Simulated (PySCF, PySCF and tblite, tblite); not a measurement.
# C₄H₅F₂N: telling isomers apart by computed NMR, part 2 of 4

PySCF and tblite. Atoms count from 0. Earlier steps stand in the parts before.

### Step 8. Couplings, isomer A, conformer 2: B3LYP/pcJ-1+6-31G*

Job settings and geometry (Å):

```
{"job": {"xc": "B3LYP", "basis": {"default": "6-31G*", "H": "pcJ-1", "F": "pcJ-1"}, "nuclei": ["H", "F", "P", "Si", "B"], "kind": "j"}, "charge": 0, "multiplicity": 1}
C     -1.237552     0.643071    -0.016654
C     -0.456740    -0.649223     0.156726
F     -1.024194    -1.623974    -0.635391
C      1.021201    -0.514073    -0.256470
F      1.747705    -1.568154     0.251447
C      1.597195     0.732725     0.220231
N      2.059571     1.705298     0.597847
H     -2.288885     0.451060     0.182835
H     -1.140136     1.011451    -1.035696
H     -0.876512     1.399548     0.673833
H     -0.509152    -1.022782     1.187587
H      1.108697    -0.565633    -1.352322
```

Output:

```text
coarse grid: 10680 points
cycle   1  E = -409.7420161904  dE =  8.491e-01  |g| = 8.190e-01  |ddm| = 3.251e+00
cycle   2  E = -409.3911743220  dE =  3.508e-01  |g| = 1.588e+00  |ddm| = 1.825e+00
cycle   3  E = -409.8500772890  dE = -4.589e-01  |g| = 2.646e-01  |ddm| = 1.343e+00
cycle   4  E = -409.8637154825  dE = -1.364e-02  |g| = 8.818e-02  |ddm| = 2.340e-01
cycle   5  E = -409.8651626494  dE = -1.447e-03  |g| = 2.397e-02  |ddm| = 7.847e-02
cycle   6  E = -409.8652841662  dE = -1.215e-04  |g| = 4.413e-03  |ddm| = 2.134e-02
cycle   7  E = -409.8652884862  dE = -4.320e-06  |g| = 8.848e-04  |ddm| = 3.899e-03
final grid: 105896 points
cycle   8  E = -409.8464907617  dE = -9.236e-05  |g| = 7.646e-03  |ddm| = 1.916e-02
cycle   9  E = -409.8464767293  dE =  1.403e-05  |g| = 1.205e-02  |ddm| = 1.276e-02
cycle  10  E = -409.8465011259  dE = -2.440e-05  |g| = 1.612e-03  |ddm| = 8.104e-03
cycle  11  E = -409.8465015216  dE = -3.957e-07  |g| = 8.607e-04  |ddm| = 1.777e-03
cycle  12  E = -409.8465016724  dE = -1.508e-07  |g| = 2.107e-04  |ddm| = 7.005e-04
cycle  13  E = -409.8465016816  dE = -9.182e-09  |g| = 2.994e-05  |ddm| = 1.593e-04
cycle  14  E = -409.8465016818  dE = -2.058e-10  |g| = 7.742e-06  |ddm| = 3.301e-05
converged SCF energy = -409.8465016818

Indirect spin-spin couplings (Hz)
  i      j    bonds     total        FC       PSO       DSO        SD
  2 F    4 F    3     -8.120    -3.588    -2.730    -0.240    -1.562
  2 F    7 H    3     10.399     9.364     1.480    -0.017    -0.428
  2 F    8 H    3      7.285     6.267     1.568    -0.234    -0.316
  2 F    9 H    3     47.380    49.090     0.442    -1.987    -0.165
  2 F   10 H    2     55.870    52.168     8.116    -0.749    -3.664
  2 F   11 H    3     16.760    15.943     0.963     0.554    -0.699
  4 F    7 H    4      2.918     3.241     0.987    -1.381     0.071
  4 F    8 H    4     -2.066    -1.567     0.593    -1.224     0.133
  4 F    9 H    4     -2.185    -1.605     0.572    -0.985    -0.166
  4 F   10 H    3     20.803    19.833     1.064     0.531    -0.625
  4 F   11 H    2     55.090    50.809     8.942    -0.768    -3.892
  7 H    8 H    2    -14.427   -13.947     1.922    -2.402         -
  7 H    9 H    2    -15.609   -15.105     2.001    -2.504         -
  7 H   10 H    3      4.353     4.480     0.182    -0.309         -
  7 H   11 H    4     -0.802    -0.382     1.032    -1.451         -
  8 H    9 H    2    -14.511   -14.055     1.915    -2.372         -
  8 H   10 H    3     13.771    14.716     1.770    -2.715         -
  9 H   10 H    3      2.400     2.415     0.048    -0.064         -
 10 H   11 H    3      6.534     7.380     1.735    -2.581         -
```

Wall time 32 s (1 thread of Arm Neoverse N1, shared host).

Key values: HOMO -9.34 eV, LUMO -0.44 eV; dipole 2.03 D.

### Step 9. Boltzmann average, isomer A: properties at KT2/pcSseg-1 in cyclohexane

Job settings and geometry (Å):

```
{"job": {"study": "conf", "smiles": "C[C@@H](F)[C@H](F)C#N", "search": {"seed": 4969, "n_embed": 60, "ff_keep": 14, "window": 2.5, "nmax": 6, "temps": [250, 298.15, 350], "t_ref": 298.15, "order": 0.001}, "level": {"nmr": {"xc": "KT2", "basis": "pcSseg-1", "solvent": "cyclohexane"}, "sp": {"xc": "PBE0", "basis": "def2-SVP", "solvent": "cyclohexane"}, "j": {"xc": "B3LYP", "basis": {"default": "6-31G*", "H": "pcJ-1", "F": "pcJ-1"}, "nuclei": ["H", "F", "P", "Si", "B"]}}, "kind": "conf"}, "charge": 0, "multiplicity": 1}
C     -1.238343    -0.607509    -0.342297
C     -0.340184     0.154373     0.615381
F      0.102895    -0.677892     1.618497
C      0.905123     0.756452    -0.072400
F      0.504446     1.834988    -0.827678
C      1.590868    -0.212897    -0.911468
N      2.125477    -0.979631    -1.565804
H     -2.114413    -0.972153     0.187761
H     -0.703839    -1.455660    -0.765231
H     -1.555216     0.053917    -1.144353
H     -0.882966     0.972661     1.108195
H      1.607350     1.132665     0.687342
```

Output:

```text
conformer  sym    E(xTB)   E(DFT)   G(298.15 K)  weight  dipole/D
    1     C1      0.000    0.000    0.000   0.7179    3.253
    2     C1      0.752    0.584    0.553   0.2821    2.296

mean shielding (ppm) by class
class atoms           250 K   298.15 K      350 K
  0 C  0            167.151    167.105    167.066
  1 C  1             91.776     91.594     91.444
  2 F  2            366.146    365.951    365.788
  3 C  3            100.846    100.727    100.628
  4 F  4            381.472    381.011    380.629
  5 C  5             76.021     76.012     76.005
  6 N  6            -26.803     -26.76    -26.724
  7 H  7,8,9         29.918     29.921     29.924
  8 H  10            26.287     26.283      26.28
  9 H  11            25.876     25.882     25.887
```

The search (ETKDG and KDG, MMFF94s, GFN2-xTB) embedded 60 structures, kept 3 distinct ones after the force field and 3 after xTB; 2 were carried on (window 2.5 kcal/mol at the search's own energies). Energies: PBE0/def2-SVP in cyclohexane with D3(BJ).

Conformer by conformer (298 K):

```csv
no.,group,mirror pair,ΔE xTB,ΔE DFT,ΔG,weight (%),μ (D),F2–C1–C3–F4 (°),"A, B, C (GHz)"
1,C1,no,0.00,0.00,0.00,71.8,3.25,-165,"3.19, 2.20, 1.80"
2,C1,no,0.75,0.58,0.55,28.2,2.30,-76,"3.80, 2.15, 1.45"
```

Energies in kcal/mol. ΔG holds xTB vibrations and rotation, symmetry numbers and mirror pairs.

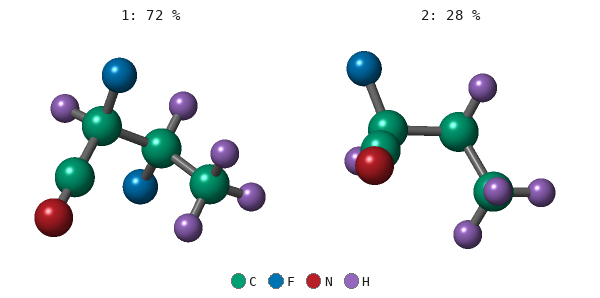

The conformers with their weights.

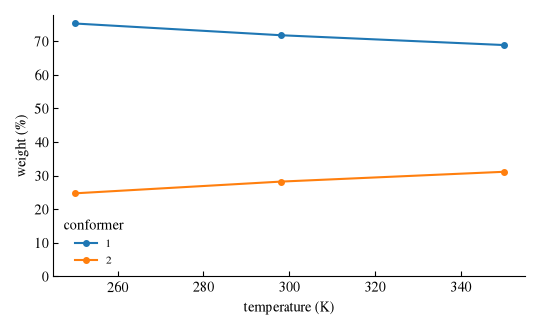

Weights against temperature.

How the weights hang on the way they are made:

```csv
scheme,1,2,mean μ (D)
DFT free energy,72,28,2.98
"DFT energy, symmetry counted",73,27,2.99
DFT energy alone,73,27,2.99
"xTB energy, symmetry counted",78,22,3.04
xTB free energy,77,23,3.04
lowest conformer only,100,0,3.25
equal weights,50,50,2.77
```

Shifts against references run at the same level ($^{1}$H TMS 31.61, $^{13}$C TMS 185.9 ppm of shielding), by class of atoms, at 298 K:

```csv
atoms,environment,no. 1,no. 2,average
C5,nitrile carbon,109.8,110.1,109.9
C1,sp3 CH bonded to F,92.9,98.0,94.3
C3,"sp3 CH bonded to F, α to a nitrile",84.2,87.6,85.2
C0,methyl carbon,18.4,19.8,18.8
H11,"hydrogen on an sp3 CH bonded to F, α to a nitrile",5.78,5.60,5.73
H10,hydrogen on an sp3 CH bonded to F,5.30,5.42,5.33
"H7, H8, H9",hydrogen on a methyl carbon,1.72,1.63,1.69
F2,fluorine on an sp3 carbon,367.5 (σ),361.9 (σ),366.0 (σ)
F4,fluorine on an sp3 carbon,384.7 (σ),371.6 (σ),381.0 (σ)
N6,nitrile nitrogen,-27.1 (σ),-25.9 (σ),-26.8 (σ)
```

Couplings (Hz, B3LYP/pcJ-1+6-31G*; one pair named for each class), from conformers that hold 100 % of the weight:

```csv
pair,bonds,no. 1,no. 2,average
F2–H10,2,52.0,55.9,53.1
F4–H11,2,52.3,55.1,53.1
H7–H8,2,-14.8,-14.8,-14.8
F2–F4,3,-36.6,-8.1,-28.6
F2–H7,3,22.9,21.7,22.6
F4–H10,3,5.6,20.8,9.9
F2–H11,3,5.4,16.8,8.6
H7–H10,3,6.2,6.8,6.4
H10–H11,3,3.7,6.5,4.5
F4–H7,4,1.8,-0.4,1.2
```

Effective distances for nuclear Overhauser effects, ⟨r⁻⁶⟩^(−1/6) over all pairs of two classes (Å): H7···H10 2.62; H10···H11 2.62; H7···H11 3.56.

### Step 10. GFN2-xTB relaxation, isomer B, conformer 1

Job settings and geometry (Å):

```
{"job": {"xc": "GFN2-xTB", "basis": "xTB", "kind": "relax"}, "charge": 0, "multiplicity": 1}
C     -1.580900     0.161500     0.074300
C     -0.214600     0.023300    -0.554200
F     -0.221400    -1.098600    -1.329800
C      0.873800    -0.131900     0.503700
F      0.793500     0.900700     1.399300
C      2.204000    -0.128800    -0.103900
N      3.266800    -0.116100    -0.587200
H     -1.651100     1.066200     0.701800
H     -1.829100    -0.712600     0.689200
H     -2.353500     0.225500    -0.706100
H     -0.013900     0.879300    -1.192500
H      0.727700    -1.069100     1.079400
```

Output:

```text
step      E/eV     max force
  0    -638.06673    3.254
  1    -637.82576   11.077
  2    -638.14004    0.701
  3    -638.14355    0.208
  4    -638.14531    0.212
  5    -638.14645    0.248
  6    -638.14726    0.131
  7    -638.14754    0.043
  8    -638.14777    0.074
  9    -638.14798    0.095
 10    -638.14815    0.064
 11    -638.14826    0.025
 12    -638.14826    0.025
 13    -638.14831    0.024
 14    -638.14838    0.127
 15    -638.14840    0.119
 16    -638.14847    0.019
 17    -638.14849    0.018
 18    -638.14858    0.056
 19    -638.14862    0.045
 20    -638.14865    0.016
 21    -638.14868    0.031
 22    -638.14871    0.047
 23    -638.14874    0.032
 24    -638.14875    0.010
 25    -638.14876    0.014
 26    -638.14877    0.027
 27    -638.14878    0.033
 28    -638.14879    0.025
 29    -638.14881    0.014
 30    -638.14884    0.028
 31    -638.14887    0.046
 32    -638.14890    0.046
 33    -638.14894    0.027
 34    -638.14896    0.016
 35    -638.14899    0.032
 36    -638.14902    0.042
 37    -638.14905    0.033
 38    -638.14907    0.014
 39    -638.14909    0.019
 40    -638.14911    0.029
 41    -638.14913    0.027
 42    -638.14915    0.013
 43    -638.14916    0.012
 44    -638.14918    0.022
 45    -638.14919    0.025
 46    -638.14921    0.017
 47    -638.14923    0.012
 48    -638.14925    0.020
 49    -638.14927    0.025
 50    -638.14929    0.020
 51    -638.14931    0.013
 52    -638.14933    0.020
 53    -638.14935    0.029
 54    -638.14937    0.025
 55    -638.14938    0.010
 56    -638.14939    0.011
 57    -638.14940    0.016
 58    -638.14940    0.015
 59    -638.14941    0.007
 60    -638.14941    0.003
```

Relaxing gained 0.083 eV and moved the atoms by 0.05 Å on average (rms).

GFN2-xTB relaxation, isomer B, conformer 2:

Job settings and geometry (Å):

```
{"job": {"xc": "GFN2-xTB", "basis": "xTB", "kind": "relax"}, "charge": 0, "multiplicity": 1}
C     -1.165200     0.800200    -0.132700
C     -0.358600    -0.408400    -0.541200
F     -1.190700    -1.490000    -0.564700
C      0.785100    -0.721600     0.422500
F      0.320600    -0.718000     1.722300
C      1.876300     0.237400     0.301700
N      2.744700     1.007000     0.164900
H     -0.563100     1.719000    -0.111300
H     -1.620900     0.658000     0.856400
H     -2.001400     0.945200    -0.834800
H      0.024200    -0.284000    -1.552400
H      1.150200    -1.745700     0.243300
```

Output:

```text
step      E/eV     max force
  0    -638.03960    3.302
  1    -637.78579   11.259
  2    -638.10792    0.754
  3    -638.11233    0.253
  4    -638.11549    0.298
  5    -638.11746    0.312
  6    -638.11909    0.144
  7    -638.11978    0.079
  8    -638.12053    0.151
  9    -638.12127    0.189
 10    -638.12186    0.121
 11    -638.12219    0.046
 12    -638.12244    0.069
 13    -638.12274    0.125
 14    -638.12306    0.122
 15    -638.12333    0.063
 16    -638.12355    0.055
 17    -638.12379    0.097
 18    -638.12408    0.107
 19    -638.12438    0.086
 20    -638.12458    0.032
 21    -638.12458    0.032
 22    -638.12464    0.046
 23    -638.12468    0.091
 24    -638.12475    0.016
 25    -638.12477    0.015
 26    -638.12482    0.022
 27    -638.12484    0.015
 28    -638.12486    0.014
 29    -638.12488    0.018
 30    -638.12489    0.015
 31    -638.12491    0.010
 32    -638.12492    0.009
 33    -638.12493    0.012
 34    -638.12494    0.015
 35    -638.12496    0.014
 36    -638.12498    0.016
 37    -638.12501    0.022
 38    -638.12505    0.026
 39    -638.12511    0.027
 40    -638.12515    0.020
 41    -638.12519    0.017
 42    -638.12521    0.017
 43    -638.12524    0.016
 44    -638.12526    0.015
 45    -638.12527    0.011
 46    -638.12528    0.013
 47    -638.12530    0.016
 48    -638.12532    0.016
 49    -638.12535    0.016
 50    -638.12538    0.016
 51    -638.12540    0.014
 52    -638.12542    0.014
 53    -638.12544    0.014
 54    -638.12545    0.012
 55    -638.12546    0.010
 56    -638.12548    0.011
 57    -638.12549    0.012
 58    -638.12550    0.007
 59    -638.12550    0.005
 60    -638.12550    0.004
```

Relaxing gained 0.086 eV and moved the atoms by 0.06 Å on average (rms).

GFN2-xTB relaxation, isomer B, conformer 3:

Job settings and geometry (Å):

```
{"job": {"xc": "GFN2-xTB", "basis": "xTB", "kind": "relax"}, "charge": 0, "multiplicity": 1}
C     -1.292100     0.616400    -0.128000
C     -0.440700    -0.546400     0.301000
F     -0.310100    -0.508500     1.671800
C      0.945600    -0.559000    -0.340800
F      1.570700    -1.736500     0.010200
C      1.778800     0.559800     0.093100
N      2.437100     1.479200     0.385100
H     -1.423500     0.639900    -1.209200
H     -0.866600     1.570600     0.194400
H     -2.293000     0.545800     0.343500
H     -0.951200    -1.491900     0.074200
H      0.846300    -0.570100    -1.421400
```

Output:

```text
step      E/eV     max force
  0    -637.98659    3.309
  1    -637.73051   11.310
  2    -638.05490    0.769
  3    -638.05934    0.254
  4    -638.06224    0.300
  5    -638.06365    0.272
  6    -638.06465    0.096
  7    -638.06506    0.059
  8    -638.06561    0.146
  9    -638.06623    0.183
 10    -638.06698    0.140
 11    -638.06773    0.080
 12    -638.06856    0.111
 13    -638.06944    0.157
 14    -638.07018    0.134
 15    -638.07066    0.065
 16    -638.07099    0.064
 17    -638.07131    0.089
 18    -638.07163    0.091
 19    -638.07188    0.048
 20    -638.07203    0.041
 21    -638.07215    0.042
 22    -638.07227    0.050
 23    -638.07240    0.033
 24    -638.07240    0.033
 25    -638.07246    0.064
 26    -638.07254    0.040
 27    -638.07258    0.016
 28    -638.07264    0.032
 29    -638.07271    0.042
 30    -638.07279    0.035
 31    -638.07288    0.025
 32    -638.07297    0.025
 33    -638.07308    0.040
 34    -638.07322    0.046
 35    -638.07339    0.045
 36    -638.07354    0.031
 37    -638.07367    0.041
 38    -638.07378    0.042
 39    -638.07389    0.036
 40    -638.07396    0.023
 41    -638.07403    0.025
 42    -638.07411    0.033
 43    -638.07423    0.044
 44    -638.07441    0.053
 45    -638.07464    0.043
 46    -638.07489    0.036
 47    -638.07511    0.041
 48    -638.07527    0.039
 49    -638.07538    0.030
 50    -638.07545    0.016
 51    -638.07548    0.017
 52    -638.07550    0.011
 53    -638.07551    0.009
 54    -638.07553    0.012
 55    -638.07554    0.012
 56    -638.07555    0.009
 57    -638.07556    0.008
 58    -638.07557    0.014
 59    -638.07559    0.020
 60    -638.07561    0.015
 61    -638.07562    0.009
 62    -638.07563    0.009
 63    -638.07564    0.013
 64    -638.07565    0.015
 65    -638.07567    0.010
 66    -638.07568    0.011
 67    -638.07570    0.020
 68    -638.07572    0.022
 69    -638.07574    0.014
 70    -638.07574    0.005
 71    -638.07575    0.006
 72    -638.07575    0.010
 73    -638.07576    0.009
 74    -638.07576    0.007
 75    -638.07577    0.007
 76    -638.07577    0.012
 77    -638.07578    0.014
 78    -638.07579    0.010
 79    -638.07579    0.005
 80    -638.07580    0.006
 81    -638.07580    0.011
 82    -638.07581    0.015
 83    -638.07582    0.011
 84    -638.07582    0.005
 85    -638.07582    0.005
 86    -638.07582    0.006
 87    -638.07583    0.010
 88    -638.07583    0.009
 89    -638.07583    0.005
 90    -638.07583    0.002
```

The energy fell by 0.089 eV, and the atoms moved 0.11 Å (root mean square).

### Step 11. Shieldings, isomer B, conformer 1: KT2/pcSseg-1 in cyclohexane

Job settings and geometry (Å):

```
{"job": {"xc": "KT2", "basis": "pcSseg-1", "solvent": "cyclohexane", "kind": "nmr", "pop": false}, "charge": 0, "multiplicity": 1}
C     -1.604173     0.142709     0.079606
C     -0.226795     0.038807    -0.551026
F     -0.167164    -1.076139    -1.356759
C      0.880418    -0.108389     0.516018
F      0.809342     0.959061     1.381164
C      2.196778    -0.156512    -0.100768
N      3.223182    -0.183023    -0.597954
H     -1.644397     1.009929     0.732543
H     -1.819898    -0.754039     0.656560
H     -2.353955     0.245708    -0.700255
H     -0.010874     0.902733    -1.193250
H      0.718733    -1.021530     1.108094
```

Output:

```text
coarse grid: 10680 points
cycle   1  E = -415.7659161201  dE =  8.126e-01  |g| = 9.234e-01  |ddm| = 3.077e+00
cycle   2  E = -415.2021132846  dE =  5.638e-01  |g| = 1.952e+00  |ddm| = 2.226e+00
cycle   3  E = -415.8755868616  dE = -6.735e-01  |g| = 3.985e-01  |ddm| = 1.712e+00
cycle   4  E = -415.9095373984  dE = -3.395e-02  |g| = 1.186e-01  |ddm| = 3.262e-01
cycle   5  E = -415.9121641157  dE = -2.627e-03  |g| = 4.098e-02  |ddm| = 1.119e-01
cycle   6  E = -415.9125256506  dE = -3.615e-04  |g| = 7.776e-03  |ddm| = 3.207e-02
cycle   7  E = -415.9125397427  dE = -1.409e-05  |g| = 1.835e-03  |ddm| = 8.229e-03
cycle   8  E = -415.9125404813  dE = -7.386e-07  |g| = 3.222e-04  |ddm| = 1.885e-03
final grid: 105896 points
cycle   9  E = -415.9940137966  dE = -2.192e-04  |g| = 3.471e-02  |ddm| = 5.895e-02
cycle  10  E = -415.9935538025  dE =  4.600e-04  |g| = 6.410e-02  |ddm| = 6.189e-02
cycle  11  E = -415.9941998125  dE = -6.460e-04  |g| = 2.422e-03  |ddm| = 4.155e-02
cycle  12  E = -415.9942009506  dE = -1.138e-06  |g| = 9.177e-04  |ddm| = 2.277e-03
cycle  13  E = -415.9942010407  dE = -9.012e-08  |g| = 6.393e-04  |ddm| = 9.625e-04
cycle  14  E = -415.9942011318  dE = -9.101e-08  |g| = 9.901e-05  |ddm| = 4.964e-04
cycle  15  E = -415.9942011340  dE = -2.244e-09  |g| = 1.569e-05  |ddm| = 8.698e-05
cycle  16  E = -415.9942011341  dE = -5.821e-11  |g| = 4.820e-06  |ddm| = 1.953e-05
converged SCF energy = -415.9942011341

GIAO shielding tensors (ppm)
atom      isotropic    diamagn.    paramagn.     s11        s22        s33       span
  0 C      165.290     248.510     -83.220    152.248    157.430    186.192     33.944
  1 C       91.705     245.525    -153.820     56.118     79.746    139.251     83.133
  2 F      370.015     474.756    -104.740    351.720    369.510    388.816     37.096
  3 C      102.706     245.388    -142.682     74.554     89.934    143.630     69.076
  4 F      383.917     473.089     -89.171    337.713    391.106    422.934     85.221
  5 C       74.352     259.965    -185.613    -35.286    -31.057    289.400    324.686
  6 N      -22.556     340.576    -363.133   -184.608   -155.759    272.698    457.306
  7 H       29.927      29.297       0.630     25.331     29.098     35.351     10.020
  8 H       30.330      29.354       0.976     26.917     28.344     35.730      8.813
  9 H       29.742      28.194       1.548     25.995     27.271     35.960      9.965
 10 H       26.439      30.236      -3.797     24.578     26.089     28.651      4.073
 11 H       26.583      28.198      -1.616     24.725     26.222     28.801      4.076
```

Wall time 17 s (1 thread of Arm Neoverse N1, shared host).

This run: HOMO -8.16 eV, LUMO -1.60 eV; dipole 4.07 D.

### Step 12. Single-point energy, isomer B, conformer 1: PBE0/def2-SVP in cyclohexane

The job, as its differences from that of step 11:

```diff
@@ -1,2 +1,2 @@
-{"job": {"xc": "KT2", "basis": "pcSseg-1", "solvent": "cyclohexane", "kind": "nmr", "pop": false}, "charge": 0, "multiplicity": 1}
+{"job": {"xc": "PBE0", "basis": "def2-SVP", "solvent": "cyclohexane", "kind": "sp"}, "charge": 0, "multiplicity": 1}
 C     -1.604173     0.142709     0.079606
```

Output:

```text
coarse grid: 10680 points
cycle   1  E = -408.9240528054  dE =  8.282e-01  |g| = 7.700e-01  |ddm| = 3.712e+00
cycle   2  E = -408.6789476758  dE =  2.451e-01  |g| = 1.351e+00  |ddm| = 1.930e+00
cycle   3  E = -409.0284018122  dE = -3.495e-01  |g| = 2.123e-01  |ddm| = 1.262e+00
cycle   4  E = -409.0373065584  dE = -8.905e-03  |g| = 6.471e-02  |ddm| = 1.898e-01
cycle   5  E = -409.0381091360  dE = -8.026e-04  |g| = 1.383e-02  |ddm| = 5.679e-02
cycle   6  E = -409.0381513352  dE = -4.220e-05  |g| = 3.130e-03  |ddm| = 1.565e-02
cycle   7  E = -409.0381535704  dE = -2.235e-06  |g| = 4.580e-04  |ddm| = 3.264e-03
final grid: 105896 points
cycle   8  E = -409.0935474961  dE = -3.028e-05  |g| = 7.977e-03  |ddm| = 3.354e-02
cycle   9  E = -409.0935391680  dE =  8.328e-06  |g| = 1.069e-02  |ddm| = 1.747e-02
cycle  10  E = -409.0935612349  dE = -2.207e-05  |g| = 8.696e-04  |ddm| = 9.856e-03
cycle  11  E = -409.0935613789  dE = -1.440e-07  |g| = 1.850e-04  |ddm| = 1.021e-03
cycle  12  E = -409.0935613831  dE = -4.237e-09  |g| = 1.155e-04  |ddm| = 2.259e-04
cycle  13  E = -409.0935613857  dE = -2.620e-09  |g| = 4.278e-05  |ddm| = 1.065e-04
cycle  14  E = -409.0935613861  dE = -3.959e-10  |g| = 5.808e-06  |ddm| = 3.834e-05
converged SCF energy = -409.0935613861
```

Wall time 8.4 s (1 thread of Arm Neoverse N1, shared host).

In short: HOMO -9.51 eV, LUMO -0.24 eV; dipole 4.00 D.

(Continued in part 3 of 4.)
